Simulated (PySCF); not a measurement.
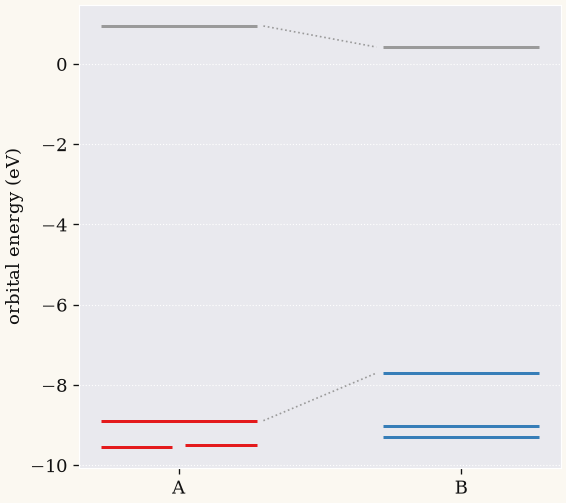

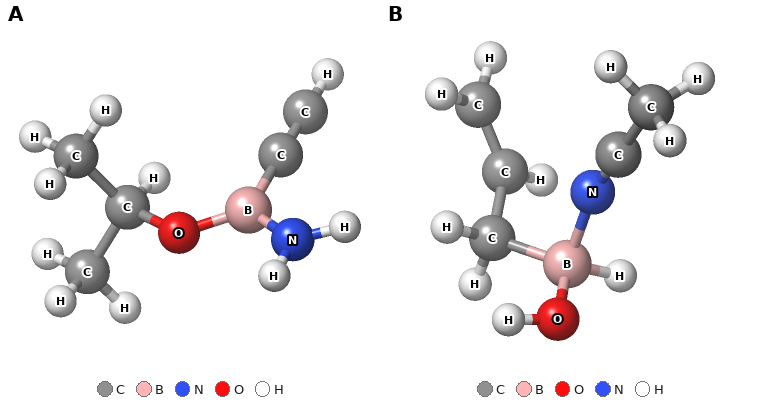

Related molecules: A is C₅H₁₀BNO, SMILES C#CB(N)OC(C)C; B is C₅H₁₀BNO, SMILES C=CC[B@H-](O)[N+]#CC. Frontier orbital energies, CAM-B3LYP/def2-SVPD in PySCF, at a GFN2-xTB geometry (no frequency check); drawn are at most three filled levels and, in grey, the LUMO with any level within 0.03 eV of it; dotted lines join the HOMOs and the LUMOs.

Question: What does the change do to the frontier levels?

Answer: From A to B the HOMO rises by 1.19 eV and the LUMO falls by 0.53 eV, so the separation goes from 9.84 to 8.13 eV.

Caveats, for all or some of the runs: empty levels above zero depend strongly on the basis; one conformer of a flexible molecule; the tight-binding geometry is rougher than a DFT one and adds to the error.

Cost: of two timed runs behind this (TDDFT CAM-B3LYP/def2-SVPD; inputs of 18 atoms), the shorter needed 2 min of wall time and the longer 2.4 min, on one thread of Arm Neoverse V1. The hosts were shared with other jobs, which can slow a run.
